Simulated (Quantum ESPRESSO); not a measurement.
## WS: single-point calculation (part 1 of 2)

System: WS (I4/mmm, 2 atoms in the cell).
Method: Kohn-Sham DFT of a periodic cell, PBEsol, GBRV 1.5 PBEsol, no spin polarisation (Quantum ESPRESSO 7.5).

The structure was built on a prototype by a generator; it need not be a known phase.

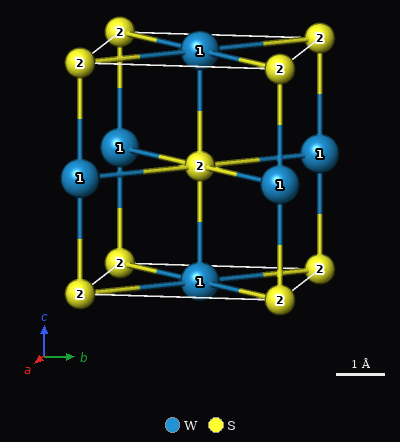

Fig. 1: The input geometry (ball-and-stick view of the cell 2 times as large as that of the calculation, set on its symmetry axes, seen slightly off an axis; atoms are numbered from 1 in the order of the input). Near neighbours in the crystal (not all of them lie inside the picture): W has 6 S at 2.47 to 3.05 Å; S has 6 W at 2.47 to 3.05 Å.

Input file:
```
&CONTROL
  calculation = 'scf'
  prefix = 'pwscf'
  outdir = './tmp'
  pseudo_dir = './pseudo'
  tprnfor = .true.
  tstress = .true.
  disk_io = 'nowf'
/
&SYSTEM
  ibrav = 0
  nat = 2
  ntyp = 2
  ecutwfc = 34
  ecutrho = 448
  nbnd = 16
  occupations = 'smearing'
  smearing = 'mv'
  degauss = 0.00999582
/
&ELECTRONS
  conv_thr = 4d-10
  electron_maxstep = 120
  mixing_beta = 0.5
/
ATOMIC_SPECIES
W    183.8400 w_pbesol_v1.2.uspp.F.UPF
S     32.0600 s_pbesol_v1.4.uspp.F.UPF
CELL_PARAMETERS angstrom
  -2.1564652700    2.1564652700    2.4747265300
   2.1564652700   -2.1564652700    2.4747265300
   2.1564652700    2.1564652700   -2.4747265300
ATOMIC_POSITIONS crystal
W      0.5000000000    0.5000000000    0.0000000000
S      0.0000000000    0.0000000000    0.0000000000
K_POINTS automatic
9 9 9 0 0 0
```

Run as:
```bash
OMP_NUM_THREADS=1 pw.x -in pw.in > pw.out
```

Log:
```
This program is part of the open-source Quantum ESPRESSO suite
     for quantum simulation of materials; please cite
         "P. Giannozzi et al., J. Phys.:Condens. Matter 21 395502 (2009);
         "P. Giannozzi et al., J. Phys.:Condens. Matter 29 465901 (2017);
         "P. Giannozzi et al., J. Chem. Phys. 152 154105 (2020);
          URL
     in publications or presentations arising from this work. More details at

     Message from routine setup:
     using ibrav=0 with symmetry is DISCOURAGED, use correct ibrav instead

     G-vector sticks info
     --------------------
     sticks:   dense  smooth     PW     G-vecs:    dense   smooth      PW
     Sum        1909     585    181                49663     8309    1497

     Using Slab Decomposition

     bravais-lattice index     =            0
     lattice parameter (alat)  =       7.4218  a.u.
     unit-cell volume          =     310.6481 (a.u.)^3
     number of atoms/cell      =            2
     number of atomic types    =            2
     number of electrons       =        20.00
     number of Kohn-Sham states=           16
     kinetic-energy cutoff     =      34.0000  Ry
     charge density cutoff     =     448.0000  Ry
     scf convergence threshold =      4.0E-10
     mixing beta               =       0.5000
     number of iterations used =            8  plain     mixing
     Exchange-correlation= SLA  PW   PSX  PSC
                           (   1   4  10   8   0   0   0)

     celldm(1)=   7.421827  celldm(2)=   0.000000  celldm(3)=   0.000000
     celldm(4)=   0.000000  celldm(5)=   0.000000  celldm(6)=   0.000000

     crystal axes: (cart. coord. in units of alat)
               a(1) = (  -0.549074   0.549074   0.630108 )
               a(2) = (   0.549074  -0.549074   0.630108 )
               a(3) = (   0.549074   0.549074  -0.630108 )

     reciprocal axes: (cart. coord. in units 2 pi/alat)
               b(1) = (  0.000000  0.910625  0.793514 )
               b(2) = (  0.910625  0.000000  0.793514 )
               b(3) = (  0.910625  0.910625  0.000000 )

     PseudoPot. # 1 for W  read from file:
     w_pbesol_v1.2.uspp.F.UPF
     Pseudo is Ultrasoft + core correction, Zval = 14.0
     Generated by new atomic code, or converted to UPF format
     Using radial grid of  923 points,  8 beta functions with:
                l(1) =   0
                l(2) =   0
                l(3) =   0
                l(4) =   1
                l(5) =   1
                l(6) =   2
                l(7) =   2
                l(8) =   3
     Q(r) pseudized with  6 coefficients,  rinner =    1.350   1.350   1.350
                                                       1.350   1.350   1.350
                                                       1.350

     PseudoPot. # 2 for S  read from file:
     s_pbesol_v1.4.uspp.F.UPF
     Pseudo is Ultrasoft + core correction, Zval =  6.0
     Generated by new atomic code, or converted to UPF format
     Using radial grid of  907 points,  6 beta functions with:
                l(1) =   0
                l(2) =   0
                l(3) =   1
                l(4) =   1
                l(5) =   2
                l(6) =   2
     Q(r) pseudized with  8 coefficients,  rinner =    1.300   1.300   1.300
                                                       1.300   1.300

     atomic species   valence    mass     pseudopotential
     W                14.00   183.84000     W ( 1.00)
     S                 6.00    32.06000     S ( 1.00)

     16 Sym. Ops., with inversion, found

   Cartesian axes

     site n.     atom                  positions (alat units)
         1        W      tau(   1) = (   0.0000000   0.0000000   0.6301084  )
         2        S      tau(   2) = (   0.0000000   0.0000000   0.0000000  )

     number of k points=    75  Marzari-Vanderbilt smearing, width (Ry)=  0.0100
                       cart. coord. in units 2pi/alat
        k(    1) = (   0.0000000   0.0000000   0.0000000), wk =   0.0027435
        k(    2) = (   0.1011805   0.1011805   0.0000000), wk =   0.0109739
        k(    3) = (   0.2023611   0.2023611   0.0000000), wk =   0.0109739
        k(    4) = (   0.3035416   0.3035416   0.0000000), wk =   0.0109739
        k(    5) = (   0.4047222   0.4047222   0.0000000), wk =   0.0109739
        k(    6) = (   0.1011805   0.0000000   0.0881683), wk =   0.0219479
        k(    7) = (   0.2023611   0.1011805   0.0881683), wk =   0.0438957
        k(    8) = (   0.3035416   0.2023611   0.0881683), wk =   0.0438957
        k(    9) = (   0.4047222   0.3035416   0.0881683), wk =   0.0438957
        k(   10) = (   0.5059027   0.4047222   0.0881683), wk =   0.0219479
        k(   11) = (   0.2023611   0.0000000   0.1763365), wk =   0.0219479
        k(   12) = (   0.3035416   0.1011805   0.1763365), wk =   0.0438957
        k(   13) = (   0.4047222   0.2023611   0.1763365), wk =   0.0438957
        k(   14) = (   0.5059027   0.3035416   0.1763365), wk =   0.0438957
        k(   15) = (   0.1011805  -0.1011805   0.1763365), wk =   0.0219479
        k(   16) = (   0.3035416   0.0000000   0.2645048), wk =   0.0219479
        k(   17) = (   0.4047222   0.1011805   0.2645048), wk =   0.0438957
        k(   18) = (   0.5059027   0.2023611   0.2645048), wk =   0.0438957
        k(   19) = (   0.6070832   0.3035416   0.2645048), wk =   0.0219479
        k(   20) = (   0.1011805  -0.2023611   0.2645048), wk =   0.0438957
        k(   21) = (   0.4047222   0.0000000   0.3526730), wk =   0.0219479
        k(   22) = (   0.5059027   0.1011805   0.3526730), wk =   0.0438957
        k(   23) = (   0.6070832   0.2023611   0.3526730), wk =   0.0438957
        k(   24) = (   0.1011805  -0.3035416   0.3526730), wk =   0.0438957
        k(   25) = (   0.2023611  -0.2023611   0.3526730), wk =   0.0219479
        k(   26) = (   0.2023611   0.2023611   0.1763365), wk =   0.0219479
        k(   27) = (   0.3035416   0.3035416   0.1763365), wk =   0.0219479
        k(   28) = (   0.4047222   0.4047222   0.1763365), wk =   0.0219479
        k(   29) = (  -0.0000000  -0.0000000   0.1763365), wk =   0.0054870
        k(   30) = (   0.3035416   0.2023611   0.2645048), wk =   0.0438957
        k(   31) = (   0.4047222   0.3035416   0.2645048), wk =   0.0438957
        k(   32) = (   0.5059027   0.4047222   0.2645048), wk =   0.0219479
        k(   33) = (  -0.0000000  -0.1011805   0.2645048), wk =   0.0219479
        k(   34) = (   0.4047222   0.2023611   0.3526730), wk =   0.0438957
        k(   35) = (   0.5059027   0.3035416   0.3526730), wk =   0.0438957
        k(   36) = (  -0.0000000  -0.2023611   0.3526730), wk =   0.0219479
        k(   37) = (   0.1011805  -0.1011805   0.3526730), wk =   0.0219479
        k(   38) = (   0.6070832   0.3035416   0.4408413), wk =   0.0219479
        k(   39) = (  -0.0000000  -0.3035416   0.4408413), wk =   0.0219479
        k(   40) = (   0.1011805  -0.2023611   0.4408413), wk =   0.0438957
        k(   41) = (   0.0000000   0.5059027  -0.2645048), wk =   0.0219479
        k(   42) = (  -0.8094443  -0.3035416  -0.2645048), wk =   0.0438957
        k(   43) = (  -0.7082638  -0.2023611  -0.2645048), wk =   0.0219479
        k(   44) = (  -0.0000000   0.4047222  -0.1763365), wk =   0.0219479
        k(   45) = (   0.1011805   0.5059027  -0.1763365), wk =   0.0438957
        k(   46) = (  -0.7082638  -0.3035416  -0.1763365), wk =   0.0438957
        k(   47) = (   0.0000000   0.3035416  -0.0881683), wk =   0.0219479
        k(   48) = (   0.1011805   0.4047222  -0.0881683), wk =   0.0438957
        k(   49) = (   0.2023611   0.5059027  -0.0881683), wk =   0.0438957
        k(   50) = (  -0.6070832  -0.3035416  -0.0881683), wk =   0.0219479
        k(   51) = (  -0.0000000   0.2023611  -0.0000000), wk =   0.0109739
        k(   52) = (   0.1011805   0.3035416  -0.0000000), wk =   0.0219479
        k(   53) = (   0.2023611   0.4047222  -0.0000000), wk =   0.0219479
        k(   54) = (   0.3035416   0.5059027  -0.0000000), wk =   0.0219479
        k(   55) = (   0.4047222   0.4047222   0.3526730), wk =   0.0219479
        k(   56) = (  -0.0000000   0.0000000   0.3526730), wk =   0.0054870
        k(   57) = (  -0.0000000  -0.1011805   0.4408413), wk =   0.0219479
        k(   58) = (  -0.0000000  -0.2023611   0.5290095), wk =   0.0219479
        k(   59) = (   0.1011805  -0.1011805   0.5290095), wk =   0.0219479
        k(   60) = (   0.0000000   0.6070832  -0.1763365), wk =   0.0219479
        k(   61) = (  -0.8094443  -0.2023611  -0.1763365), wk =   0.0438957
        k(   62) = (  -0.0000000   0.5059027  -0.0881683), wk =   0.0219479
        k(   63) = (   0.1011805   0.6070832  -0.0881683), wk =   0.0438957
        k(   64) = (  -0.7082638  -0.2023611  -0.0881683), wk =   0.0219479
        k(   65) = (   0.0000000   0.4047222   0.0000000), wk =   0.0109739
        k(   66) = (   0.1011805   0.5059027   0.0000000), wk =   0.0219479
        k(   67) = (   0.2023611   0.6070832   0.0000000), wk =   0.0219479
        k(   68) = (  -0.0000000  -0.0000000   0.5290095), wk =   0.0054870
        k(   69) = (  -0.0000000  -0.1011805   0.6171778), wk =   0.0219479
        k(   70) = (   0.0000000   0.7082638  -0.0881683), wk =   0.0219479
        k(   71) = (  -0.8094443  -0.1011805  -0.0881683), wk =   0.0219479
        k(   72) = (  -0.0000000   0.6070832  -0.0000000), wk =   0.0109739
        k(   73) = (   0.1011805   0.7082638  -0.0000000), wk =   0.0219479
        k(   74) = (  -0.0000000   0.0000000   0.7053461), wk =   0.0054870
        k(   75) = (   0.0000000   0.8094443   0.0000000), wk =   0.0109739

     Dense  grid:    49663 G-vectors     FFT dimensions: (  54,  54,  54)

     Smooth grid:     8309 G-vectors     FFT dimensions: (  27,  27,  27)

     Initial potential from superposition of free atoms

     starting charge      19.8997, renormalised to      20.0000

     negative rho (up, down):  6.256E-02 0.000E+00
     Starting wfcs are   17 randomized atomic wfcs

     Self-consistent Calculation

     iteration #  1     ecut=    34.00 Ry     beta= 0.50
     Davidson diagonalization with overlap
     ethr =  1.00E-02,  avg # of iterations =  3.5

     Threshold (ethr) on eigenvalues was too large:
     Diagonalizing with lowered threshold

     Davidson diagonalization with overlap
     ethr =  2.95E-04,  avg # of iterations =  2.3

     negative rho (up, down):  6.229E-02 0.000E+00

     total energy              =    -182.75693582 Ry
     estimated scf accuracy    <       0.06696438 Ry

     iteration #  2     ecut=    34.00 Ry     beta= 0.50
     Davidson diagonalization with overlap
     ethr =  3.35E-04,  avg # of iterations =  2.1

     negative rho (up, down):  6.278E-02 0.000E+00

     total energy              =    -182.77092198 Ry
     estimated scf accuracy    <       0.05418211 Ry

     iteration #  3     ecut=    34.00 Ry     beta= 0.50
     Davidson diagonalization with overlap
     ethr =  2.71E-04,  avg # of iterations =  1.1

     negative rho (up, down):  6.300E-02 0.000E+00

     total energy              =    -182.78064251 Ry
     estimated scf accuracy    <       0.00114675 Ry

     iteration #  4     ecut=    34.00 Ry     beta= 0.50
     Davidson diagonalization with overlap
     ethr =  5.73E-06,  avg # of iterations =  3.3

     negative rho (up, down):  6.302E-02 0.000E+00

     total energy              =    -182.78081797 Ry
     estimated scf accuracy    <       0.00010412 Ry

     iteration #  5     ecut=    34.00 Ry     beta= 0.50
     Davidson diagonalization with overlap
     ethr =  5.21E-07,  avg # of iterations =  2.3

     negative rho (up, down):  6.296E-02 0.000E+00

     total energy              =    -182.78083573 Ry
     estimated scf accuracy    <       0.00000252 Ry

     iteration #  6     ecut=    34.00 Ry     beta= 0.50
     Davidson diagonalization with overlap
     ethr =  1.26E-08,  avg # of iterations =  4.2

     negative rho (up, down):  6.287E-02 0.000E+00

     total energy              =    -182.78083725 Ry
     estimated scf accuracy    <       0.00000035 Ry

     iteration #  7     ecut=    34.00 Ry     beta= 0.50
     Davidson diagonalization with overlap
     ethr =  1.77E-09,  avg # of iterations =  2.2

     negative rho (up, down):  6.286E-02 0.000E+00

     total energy              =    -182.78083731 Ry
     estimated scf accuracy    <       0.00000002 Ry

     iteration #  8     ecut=    34.00 Ry     beta= 0.50
     Davidson diagonalization with overlap
     ethr =  9.45E-11,  avg # of iterations =  2.7

     negative rho (up, down):  6.285E-02 0.000E+00

     total energy              =    -182.78083731 Ry
     estimated scf accuracy    <          1.1E-09 Ry

     iteration #  9     ecut=    34.00 Ry     beta= 0.50
     Davidson diagonalization with overlap
     ethr =  5.47E-12,  avg # of iterations =  3.6

     negative rho (up, down):  6.285E-02 0.000E+00

     total energy              =    -182.78083731 Ry
     estimated scf accuracy    <          8.8E-10 Ry

     iteration # 10     ecut=    34.00 Ry     beta= 0.50
     Davidson diagonalization with overlap
     ethr =  4.41E-12,  avg # of iterations =  2.0

     negative rho (up, down):  6.285E-02 0.000E+00

     End of self-consistent calculation

          k = 0.0000 0.0000 0.0000 (  1041 PWs)   bands (ev):

   -64.6272 -28.8485 -28.6713 -28.6713  -4.3240   7.0967   7.5983   7.5983
     8.2189   8.5927   8.5927   9.1124   9.9632  11.2329  19.1151  20.0079

          k = 0.1012 0.1012 0.0000 (  1031 PWs)   bands (ev):

   -64.6270 -28.8495 -28.6736 -28.6714  -4.2450   6.3855   6.9033   7.4960
     8.4905   8.7391   8.9446  10.0863  10.1650  11.4760  18.4013  18.9456

          k = 0.2024 0.2024 0.0000 (  1043 PWs)   bands (ev):

   -64.6269 -28.8534 -28.6814 -28.6717  -4.0515   5.3491   6.6089   7.3243
     8.2478   8.9601   9.6423  10.5207  10.9690  12.5869  15.8860  18.1792

          k = 0.3035 0.3035 0.0000 (  1027 PWs)   bands (ev):

   -64.6266 -28.8570 -28.6883 -28.6719  -3.8476   4.8946   6.4106   7.2254
     7.9958   9.1684  10.2968  10.6789  11.2805  12.1624  15.9507  18.3225

          k = 0.4047 0.4047 0.0000 (  1028 PWs)   bands (ev):

   -64.6265 -28.8596 -28.6941 -28.6716  -3.7278   4.8619   6.3210   7.2020
     7.8428   9.2836  10.6472  10.6735  11.0001  11.4514  16.8929  19.1668

          k = 0.1012 0.0000 0.0882 (  1040 PWs)   bands (ev):

   -64.6271 -28.8502 -28.6728 -28.6723  -4.2207   6.3967   6.8058   7.0789
     8.6783   8.8987   9.2429   9.6299  10.0192  12.0067  18.2986  19.3614

          k = 0.2024 0.1012 0.0882 (  1036 PWs)   bands (ev):

   -64.6269 -28.8526 -28.6774 -28.6725  -4.0777   5.6136   6.3265   6.8860
     8.7258   9.3202   9.3832  10.3498  10.9919  12.4081  16.6020  17.8981

          k = 0.3035 0.2024 0.0882 (  1031 PWs)   bands (ev):

   -64.6267 -28.8561 -28.6847 -28.6728  -3.8717   4.9599   6.0672   6.7504
     8.5551   9.5141  10.0182  10.6218  11.6560  12.9200  15.2367  17.5996

          k = 0.4047 0.3035 0.0882 (  1035 PWs)   bands (ev):

   -64.6265 -28.8596 -28.6912 -28.6733  -3.7094   4.8278   5.8815   6.6715
     8.4071   9.6624  10.5694  10.6371  11.4320  12.0622  16.2511  18.0225

          k = 0.5059 0.4047 0.0882 (  1040 PWs)   bands (ev):

   -64.6265 -28.8611 -28.6941 -28.6734  -3.6517   4.9025   5.7910   6.6460
     8.3489   9.7135  10.5891  10.7993  10.8533  12.0399  16.8497  18.2317

          k = 0.2024 0.0000 0.1763 (  1039 PWs)   bands (ev):

   -64.6269 -28.8549 -28.6763 -28.6746  -3.9392   5.0827   6.0405   6.3942
     9.1602   9.3837   9.9432  10.6358  10.6794  13.5466  16.4637  17.5327

          k = 0.3035 0.1012 0.1763 (  1040 PWs)   bands (ev):

   -64.6268 -28.8578 -28.6811 -28.6755  -3.7697   4.6251   5.6576   6.1949
     9.1960   9.8908  10.1980  10.7776  12.0244  13.7412  14.9658  16.7062

          k = 0.4047 0.2024 0.1763 (  1040 PWs)   bands (ev):

   -64.6266 -28.8608 -28.6870 -28.6759  -3.6003   4.4495   5.3711   6.0938
     9.1145  10.3445  10.5565  10.7718  11.8461  13.6607  14.9245  16.8699
```

Run time: the PBEsol single point behind this (2 atoms in its input) took 43 s of wall time on one thread of Arm Neoverse V1. The host was shared, so the time is rough.
